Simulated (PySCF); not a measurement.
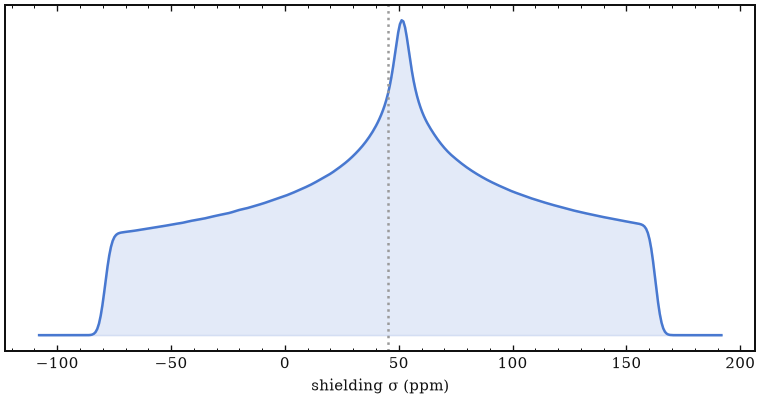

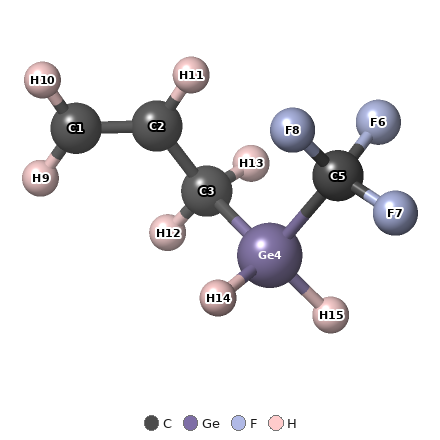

Static powder pattern (¹³C) from GIAO shielding tensors of C₄H₇F₃Ge, SMILES C=C[CH2][GeH2][C](F)(F)F, singlet, PBE0/pcSseg-1 in PySCF, at a GFN2-xTB geometry (no frequency check); absolute shielding, one fixed geometry of the isolated molecule without any motion, no dipolar terms. The dotted line is the isotropic value; skew is 3(σiso − σ22)/span.

Question: The pattern belongs to C2. Give the principal values, span and skew.

Answer: C2: σ11, σ22, σ33 = −79, 51, 163 ppm, isotropic 45, span 242 ppm, skew −0.08.

Note: the tight-binding geometry is rougher than a DFT one and adds to the error; relativity, spin-orbit coupling included, is left out, which matters for Ge nuclei and their neighbours; one conformer of a flexible molecule.

The PBE0/pcSseg-1 NMR shielding run behind this (15 atoms in its input) needed 49 s on one thread of Arm Neoverse N1, with a peak memory of 0.94 GiB. The host was shared, so the time is rough.
